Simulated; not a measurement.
```xyz
6
charge -1, multiplicity 1
C     0.6265   -1.1766    1.9227
Te   -0.6309    0.5155   -0.4610
O     1.6660   -1.3358    1.5098
H    -0.8279    1.3311   -1.8936
H     1.1506    0.2244   -1.1373
H    -2.4594    1.0384   -0.1993
```

What structure does this define?

Formula CH3OTe(-). Judged by distances it falls into 2 fragments: CO, H3Te. This geometry has Cs symmetry. All atoms lie on one plane.

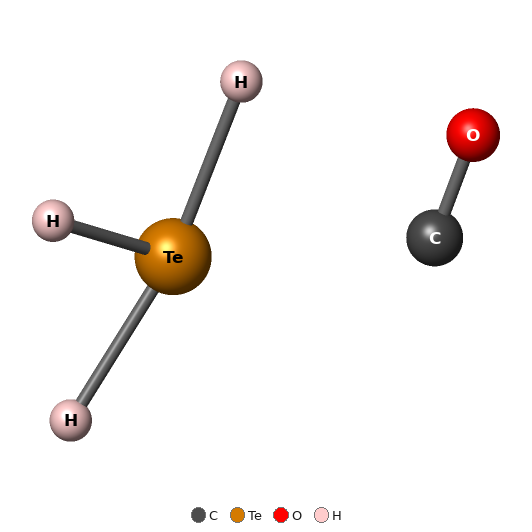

The picture comes from a calculation with the program.

Timing: the wB97M-V/def2-TZVPPD run behind this (6 atoms in its input) took 13 s of wall time on 2 threads of Arm Neoverse V1. The host was shared with other jobs. The program was a development build.
